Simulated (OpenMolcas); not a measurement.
# Excited-state calculation of As$_{2}$ (part 1 of 3)

System: As$_{2}$, SMILES [As]#[As].
Method: CASPT2/ANO-RCC-VDZP, DKH2 (OpenMolcas 26.06).

The geometry comes from this level: PBE0-D4/def2-TZVP.

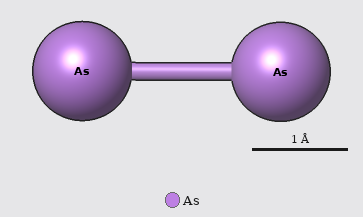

Fig. 1: The structure (ball-and-stick view, seen on its broad side).

The input:
```
&GATEWAY
Coord
2
bohr
As     0.00000000     0.00000000     0.00468652
As     0.00000000     0.00000000     3.95234329
Basis
ANO-RCC-VDZP
Group
NoSym
&SEWARD
&RASSCF
FileOrb
$CurrDir/step2.RasOrb
Spin
1
Nactel
10 0 0
Inactive
28
Ras2
8
CIRoot
3 3 1
LevShft
0.1
OrbListing
Nothing
OrbAppear
Compact
&CASPT2
XMultistate
all
DWMS
10
DWType
2
IPEA
0.25
Imaginary
0.2
```

Machine: 1 thread of Arm Neoverse V2, 24 GiB of memory available, shared host.

Command:
```bash
export MOLCAS_MEM=1860
pymolcas step9.input > step9.log
```

Log:
```
--- Start Module: gateway ---

                                              &GATEWAY

                       available to each process: 1.9 GB of memory, 1 thread

++    Symmetry information:
      ---------------------

                    Character Table for C1

                             E
                    a        1  x, y, xy, Rz, z, xz, Ry, yz, Rx, I
--

++    Basis set information:
      ----------------------

      Basis set label: AS.ANO-RCC...5S4P2D.

      Electronic valence basis set:
      ------------------
      Associated Effective Charge  33.000000 au
      Associated Actual Charge     33.000000 au
      Nuclear Model: Point charge

      Shell  nPrim  nBasis  Cartesian Spherical Contaminant
         s      20       5        X
         p      17       4        X
         d      11       2                 X
--

++    Molecular structure info:
      -------------------------

                    ************************************************
                    **** Cartesian Coordinates / bohr, angstrom ****
                    ************************************************

     Center  Label                x              y              z                     x              y              z
        1      AS1              0.000000       0.000000       0.004687              0.000000       0.000000       0.002480
        2      AS2              0.000000       0.000000       3.952343              0.000000       0.000000       2.091490
--

            Nuclear Potential Energy            275.85984888 au

--- Stop Module: gateway /rc=_RC_ALL_IS_WELL_ ---

--- Start Module: seward ---

                                              &SEWARD

                       available to each process: 1.9 GB of memory, 1 thread

               SEWARD will generate:
                  Multipole Moment integrals up to order  2
                  Kinetic Energy integrals
                  Nuclear Attraction integrals (point charge)
                  One-Electron Hamiltonian integrals
                  Velocity integrals
                  Relativistic Douglas-Kroll-Hess integrals:
                    - Parametrization         : EXP
                    - DKH order of Hamiltonian: 2
                    - DKH order of Properties : 0
                         - multipole moment operators
                         - electric potential operators
                         - contact operators
                  Orbital angular momentum around (  0.0000   0.0000   1.9785 )
                  Velocity quadrupole around (  0.0000   0.0000   1.9785 )
                  Atomic mean-field integrals
                  Two-Electron Repulsion integrals

                   Integrals are discarded if absolute value <: 1.00E-14
                   Integral cutoff threshold is set to       <: 1.00E-16

            Nuclear Potential Energy            275.85984888 au

      Basis set specifications :
      Symmetry species         a
      Basis functions           54

--- Stop Module: seward /rc=_RC_ALL_IS_WELL_ ---
--- Module seward spent 3 seconds ---

--- Start Module: rasscf ---

                                              &RASSCF

                       available to each process: 1.9 GB of memory, 1 thread

      Header of the ONEINT file:
      --------------------------

      OrdInt status: non-squared

      Cartesian coordinates in angstrom:
      -----------------------------------------------------
      No.  Label        X            Y            Z
      -----------------------------------------------------
       1   AS1        0.00000000   0.00000000   0.00248000
       2   AS2        0.00000000   0.00000000   2.09149000
      -----------------------------------------------------
      Nuclear repulsion energy =  275.85984888

++    Wave function specifications:
      -----------------------------

      Number of closed shell electrons          56
      Number of electrons in active shells      10
      Max number of holes in RAS1 space          0
      Max nr of electrons in RAS3 space          0
      Number of inactive orbitals               28
      Number of active orbitals                  8
      Number of secondary orbitals              18
      Spin quantum number                      0.0
      State symmetry                             1
--

++    Orbital specifications:
      -----------------------

      Symmetry species                           1
                                                 a
      Frozen orbitals                            0
      Inactive orbitals                         28
      Active orbitals                            8
      RAS1 orbitals                              0
      RAS2 orbitals                              8
      RAS3 orbitals                              0
      Secondary orbitals                        18
      Deleted orbitals                           0
      Number of basis functions                 54
--

++    CI expansion specifications:
      ----------------------------

      Number of CSFs                          1176
      Number of spin combinations             1596
      Number of determinants                  3136
      Number of root(s) required                 3
      Root chosen for geometry opt.              3
      CI roots used                              1     2     3
      weights                                0.333 0.333 0.333
      highest root included in the CI            3
      max. size of the explicit Hamiltonian    200
--

++    Optimization specifications:
      ----------------------------

      RASSCF algorithm: Conventional
      Maximum number of macro iterations       200
      Maximum number of SX iterations          100
      Threshold for RASSCF energy            1.000E-08
      Threshold for max MO rotation          1.000E-01
      Threshold for max BLB element          1.000E-04
      Level shift parameter                  1.000E-01
      Make Quasi-Newton update
--

      The MO-coefficients are taken from the file:
      step2.RasOrb
      Title: RASSCF average (pseudo-natural) orbitals

      Total molecular charge    0.00

      ************************************************************************************************************************
      *                                            Wave function control section                                             *
      ************************************************************************************************************************

                                         RASSCF iterations: Energy and convergence statistics
                                         ----------------------------------------------------

          iter iter root      energy       change     param      element    value   shift minimum  type update hh:mm:ss
 Nr of preliminary CI iterations:   5
      Total energies have been shifted. Add                -4000.00 au
        1   1    8    0  -517.88526949    0.00E+00   2.83E-02   31  51 1  1.63E-02*  0.00   0.00    SX    NO    0:00:00
        2   1    7    0  -517.88639176   -1.12E-03*  7.40E-03   30  54 1  1.88E-03*  0.00   0.00    SX    NO    0:00:00
        3   5    8    0  -517.88673320   -3.41E-04* -3.27E-02   34  42 1  3.95E-03*  0.00   0.00    SX    NO    0:00:00
        4   6    8    0  -517.88706949   -3.36E-04*  2.70E-02   34  42 1  2.84E-03*  0.00   0.00    SX    NO    0:00:00
        5   6    8    0  -517.88724386   -1.74E-04*  2.71E-02   34  42 1  1.67E-03*  0.00   2.07    LS   YES    0:00:00
        6   6    8    0  -517.88732077   -7.69E-05* -6.64E-03   33  39 1  7.84E-04*  0.00   1.20    QN   YES    0:00:00
        7   5    7    0  -517.88732689   -6.12E-06* -1.58E-03   31  45 1  1.92E-04*  0.00   1.16    QN   YES    0:00:00
        8   3    7    0  -517.88732753   -6.45E-07* -7.41E-04   31  45 1  8.20E-05   0.00   1.30    QN   YES    0:00:00
        9   4    6    0  -517.88732760   -7.08E-08*  1.12E-04   33  39 1 -1.61E-05   0.00   1.07    QN   YES    0:00:00
       10   1    5    0  -517.88732760   -2.41E-09  -2.51E-05   32  38 1  5.91E-06   0.00   1.05    QN   YES    0:00:00
      Convergence after 10 iterations
       11   1    5    0  -517.88732760   -1.94E-10  -2.51E-05   33  39 1  6.09E-07   0.00   1.05    QN   YES    0:00:00

      ************************************************************************************************************************
                                                      Wave function printout:
                       occupation of active orbitals, and spin coupling of open shells (u,d: Spin up or down)
      ************************************************************************************************************************

      Note: transformation to natural orbitals
      has been made, which may change the order of the CSFs.

      printout of CI-coefficients larger than  0.05 for root  1
      energy=   -4517.990379
      conf/sym  11111111     Coeff  Weight
             1  22222000   0.93772 0.87932
             3  22220200  -0.16219 0.02630
            14  222udud0   0.14915 0.02225
            15  222uudd0   0.06733 0.00453
            40  22u2du0d  -0.05844 0.00342
            41  22u2ud0d  -0.06715 0.00451
            94  22202020  -0.16758 0.02808
            96  22200220   0.05309 0.00282
           119  22ud20ud   0.05479 0.00300
           185  22022002  -0.05774 0.00333
           297  22uu20dd   0.06800 0.00462

      printout of CI-coefficients larger than  0.05 for root  2
      energy=   -4517.840408
      conf/sym  11111111     Coeff  Weight
             4  2222u0d0  -0.95491 0.91185
            11  222u2d00  -0.20245 0.04098
            18  222u0d20  -0.09008 0.00811
            46  22u20udd   0.08611 0.00741
           188  2202u0d2   0.06697 0.00449
           233  2022u2d0  -0.05864 0.00344
           301  22uud02d  -0.08209 0.00674

      printout of CI-coefficients larger than  0.05 for root  3
      energy=   -4517.831195
      conf/sym  11111111     Coeff  Weight
            33  22u220d0  -0.94750 0.89775
            36  22u202d0   0.17595 0.03096
            54  2u22dud0   0.07664 0.00587
           115  22udud20  -0.12489 0.01560
           134  2u2d2020  -0.11072 0.01226
           180  2202udud   0.06639 0.00441
           199  2ud220ud   0.09043 0.00818
           293  22uudd20  -0.05873 0.00345
           661  20u222d0  -0.05356 0.00287

      Natural orbitals and occupation numbers for root  1
      sym 1:   1.994732   1.987948   1.967519   1.894981   1.898403   0.109362   0.111980   0.035073

      Natural orbitals and occupation numbers for root  2
      sym 1:   1.993468   1.986301   1.965802   1.935967   1.027565   0.079187   0.976972   0.034738

      Natural orbitals and occupation numbers for root  3
      sym 1:   1.994182   1.955157   1.017099   1.960068   1.896743   0.110377   1.036112   0.030261

      ************************************************************************************************************************
      *                                                    Final results                                                     *
      ************************************************************************************************************************

++    Final optimization conditions:
      ------------------------------

      Average CI energy                           -4517.88732760
      RASSCF energy for state  3                  -4517.83119527
      Super-CI energy                                -0.00000000
      RASSCF energy change                            0.00000000
      Max change in MO coefficients               2.561E-05
      Max non-diagonal density matrix element    -2.508E-05
      Maximum BLB matrix element                  6.093E-07
      (orbital pair  33,  39 in symmetry   1)
      Norm of electronic gradient            4.389E-02
--

      Final state energy(ies):
      ------------------------

::    RASSCF root number  1 Total energy:  -4517.99037934
::    RASSCF root number  2 Total energy:  -4517.84040820
::    RASSCF root number  3 Total energy:  -4517.83119527
      Von Neumann Entropy (Root   1) =  0.74524

      Mulliken population analysis for root number:  1
      -----------------------------------------------

++    Molecular charges:
      ------------------

      Mulliken charges per centre
      ---------------------------

                AS1     AS2
      Total   33.0000 33.0000

      N-E     -0.0000  0.0000

      Total electronic charge=   66.000000

      Total            charge=   -0.000000
--

      Expectation values of various properties for root number:  1
      -----------------------------------------------------------

++    Molecular properties:
      ---------------------

      Charge (e):
                      =   -0.0000
      Dipole Moment (debye):
      Origin of the operator (angstrom)=    0.0000    0.0000    1.0470
                   X=  1.1578E-07               Y=  2.0865E-08               Z= -6.4615E-11           Total=  1.1765E-07
      Quadrupole Moment (debye*angstrom):
      Origin of the operator (angstrom)=    0.0000    0.0000    1.0470
                  XX= -3.5664E+01              XY= -2.7594E-03              XZ=  7.4272E-12              YY= -3.5779E+01
                  YZ= -4.2022E-12              ZZ= -3.4490E+01
      In traceless form (debye*angstrom)
                  XX= -5.2949E-01              XY= -4.1391E-03              XZ=  1.1141E-11              YY= -7.0158E-01
                  YZ= -6.3033E-12              ZZ=  1.2311E+00
--

      LoProp population analysis for root number:  1
      -----------------------------------------------

++    LoProp analysis:
      ----------------

++    Static properties:
      ------------------

      LoProp Charges per center

                   AS1      AS2
      Nuclear     33.0000  33.0000
      Electronic -33.0000 -33.0000

      Total       -0.0000   0.0000
--

      Natural Bond Order analysis for root number:  1
```

The OpenMolcas run behind this (2 atoms in its input) needed 7.2 s (wall time) on one thread of Arm Neoverse V2. The machine was shared, so the time is rough.
